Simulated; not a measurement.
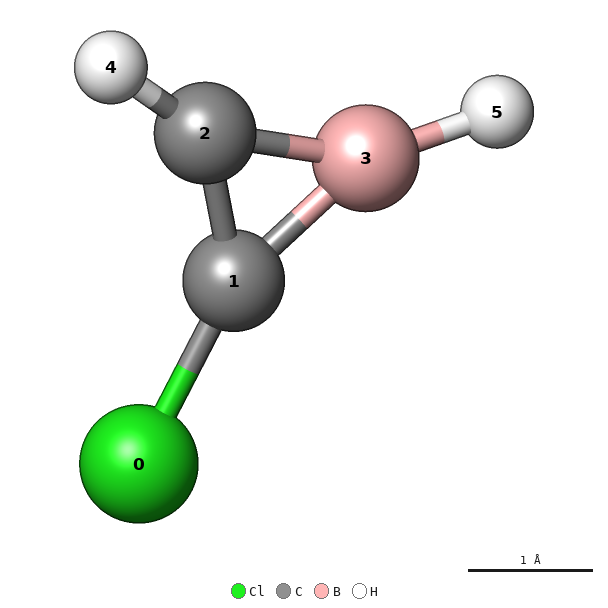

Starting geometry of the run. Atoms are numbered from 0, in the order of the input.

The calculation was set up as follows.

```yaml
crystal:
  periodic: [false, false, false]
  atoms:
    - {symbol: Cl, position_ang: [-0.980052, -2.106663, -0.464033]}
    - {symbol: C, position_ang: [-0.354391, -0.568309, -0.160233]}
    - {symbol: C, position_ang: [0.787977, 0.007094, 0.239574]}
    - {symbol: B, position_ang: [-0.355116, 0.893401, -0.059092]}
    - {symbol: H, position_ang: [1.793802, -0.252024, 0.538489]}
    - {symbol: H, position_ang: [-0.850119, 1.962402, -0.140906]}
basis:
  gaussian: {orbitals: def2-SVP}
hamiltonian: {xc: {name: r2SCAN}, dispersion: d3bjatm}
md: {timestep: 2 fs, n_steps: 50, ensemble: nve, temperature: 1000, initial_velocities: maxwell_boltzmann, seed: 386}
```

It was started with:

```sh
dft run in.yaml --threads 2 --pin off --events-out ev --progress --plain --max-ram 4352MiB
```

Result (its end):

```
mean field -15294.86207310 eV, -562.0758139565 hartree, gradient 1.5e-5 eV, S^2 0.000000; 1 other end points of the search recorded, 0 dependent functions left out
the calculation of the forces begins
reference -15294.86208076 eV, -562.0758142380 hartree; 18, 18 occupied and 52, 52 virtual orbitals, 781 factors
md step    50: t =   100.00 fs  T =   661.5 K  F+E_penalty+E_count = -15294.89233281 eV  E_kin = 0.342034 eV  conserved = -15294.55029886 eV  (29 SCF iters, 3 dispersion substeps)
Total energy: -15294.89234048 eV, -562.0769262621 hartree
Atom 0 at    -0.998113    -2.153372    -0.474346 Å, force     0.436337     1.238888     0.244840 eV/Å
Atom 1 at    -0.355049    -0.521214    -0.151635 Å, force    -0.699983    -1.845861    -0.391455 eV/Å
Atom 2 at     0.795123     0.023701     0.242383 Å, force     2.331396     0.866960     0.863141 eV/Å
Atom 3 at    -0.314419     0.945978    -0.042723 Å, force    -0.803811     0.137474    -0.277953 eV/Å
Atom 4 at     1.872991     0.015077     0.587350 Å, force    -1.209819    -0.668895    -0.457727 eV/Å
Atom 5 at    -0.807889     2.015086    -0.138560 Å, force    -0.054120     0.271433     0.019154 eV/Å
Dipole moment:     0.257688     0.141627     0.092682 e Å
```

The calculation finished and met its thresholds.

The run behind this (6 atoms in its input) needed 66 s of wall time on 2 threads of Arm Neoverse V2. The host was shared with other jobs. The program was a development build.
